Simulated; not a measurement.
C₂H₈AlFS

```
atom    x (Å)    y (Å)    z (Å)
   C  -1.3730  -1.0155   0.4857
  Al  -0.1159   0.0434  -0.5777
   C   1.7019  -0.5504  -0.9732
   F  -0.8080   1.1173  -1.6669
   S   0.3439   2.0062   1.0768
   H  -0.9131  -1.4063   1.3996
   H  -2.2629  -0.4473   0.7733
   H  -1.7244  -1.8843  -0.0817
   H   1.6971  -1.3735  -1.6960
   H   2.2151  -0.9200  -0.0793
   H   2.3141   0.2479  -1.4025
   H  -0.7463   2.6446   0.6182
   H  -0.3083   1.5032   2.1384
```

Geometry: PBE0-D4/def2-TZVP.

Theory: RKS PBE0-D4/def2-TZVPP.

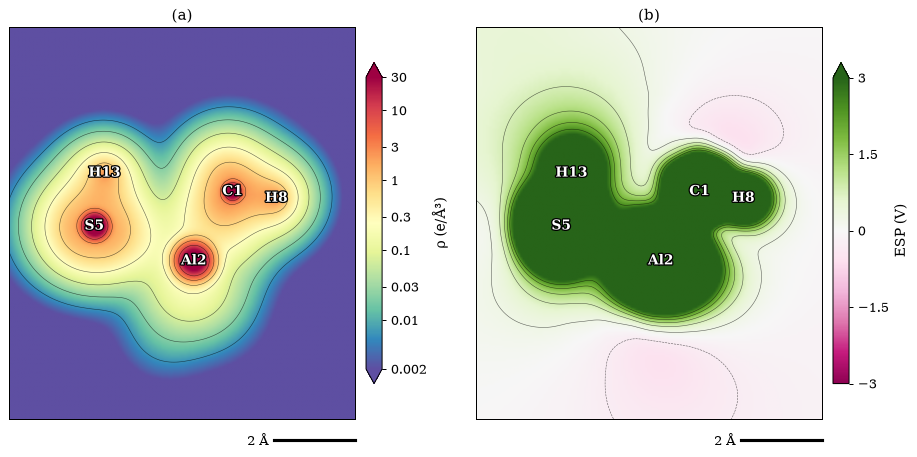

Figure 1. (a) total electron density; (b) electrostatic potential on the plane of atoms Al2, C1 and H8.

Describe what can be read from this map.

The section cuts through C, Al, S and H sites.
C–Al (1.96 Å): ρ is about 0.72 e/Å³ halfway.
Al–S (2.61 Å): ρ is about 0.32 e/Å³ halfway, with its minimum of 0.19 e/Å³ about 0.9 Å from Al.
C–H (1.10 Å): ρ at the midpoint is about 1.9 e/Å³.
S–H (1.34 Å): the density is about 1.5 e/Å³ at the midpoint.
In this plane, outside the dense part of the molecule, the potential is most negative (−0.6 V) near C1.

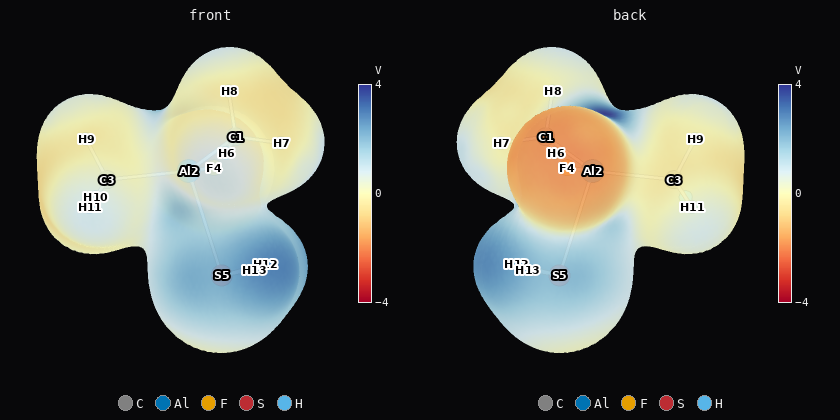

Figure 2. The electrostatic potential painted on the density surface at 0.004 e/bohr³, seen from the front and from behind; the colour scale runs from red (negative) to blue (positive).

Describe the electrostatic potential map.

The most negative region (about −1.9 V, or −44 kcal/mol for a unit charge) lies over F4, the most positive (about +3.4 V, or +78 kcal/mol for a unit charge) over Al2.

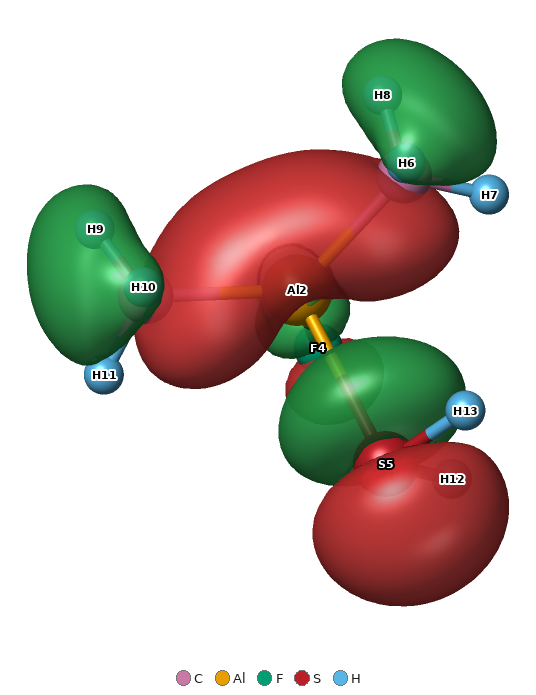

Figure 3. The HOMO−1 at ±0.08 Å⁻³ᐟ² (green and red are the two phases), seen across its widest extent.

Where does this orbital lie, and at what energy?

Its weight (Hirshfeld) is mainly on S5 (about 30 %), C3 (about 15 %), C1 (about 15 %) and Al2 (about 15 %). Its energy is −8.40 eV.

The PBE0-D4/def2-TZVPP single point behind this (13 atoms in its input) needed 4.3 s on 4 threads of Arm Neoverse V1. Launch command: `dft run in.yaml --threads 4 --pin off --events-out ev --progress --plain --max-ram 10444MiB`. The host was shared with other jobs. The program was a development build.
